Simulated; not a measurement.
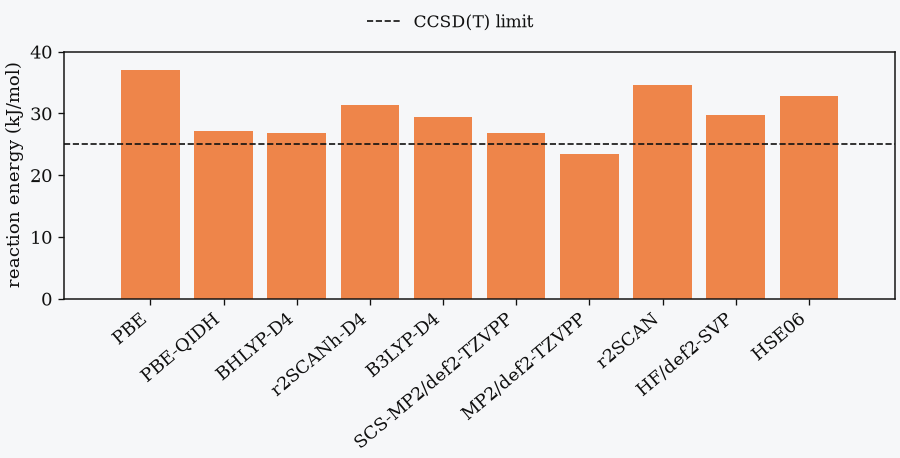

Electronic reaction energy of CH₅FSi (C[SiH2]F) + GeH₄O ([OH][GeH3]) → CH₈GeOSi (C[SiH2][O][GeH3]) + HF (F) (SMILES in brackets) at several levels (functionals in def2-TZVPP unless a basis is named), isolated molecules at PBE0-D4 triple-zeta geometries, minima by their frequencies, no zero-point or thermal terms. The line is frozen-core CCSD(T) at the basis limit (MP2 extrapolated from triple and quadruple zeta, plus CCSD(T) less MP2 in a smaller set). PBE-QIDH holds a correlation term that converges slowly with the basis, so part of the distance to the limit is basis error. No dispersion term is added to PBE, PBE-QIDH, r2SCAN and HSE06. The distance of SCS-MP2/def2-TZVPP, MP2/def2-TZVPP and HF/def2-SVP to the limit includes basis error.

Q: What do zero-point energy and temperature add?

A: Zero-point change −4.8 kJ/mol; at 298.15 K and 1 bar the CCSD(T) limit plus thermal terms gives an enthalpy of reaction of 24.1 and a free energy of 25.1 kJ/mol (harmonic PBE0-D4 modes, ideal gas).

Q: What range do the values span, the line included?

A: From 23.5 kJ/mol (MP2/def2-TZVPP) to 37.0 kJ/mol (PBE).

Known limits of this run: no scalar relativity up to krypton; outer-core shells are correlated without core-valence functions, which makes the correlated values less sure; one conformer of each flexible molecule.
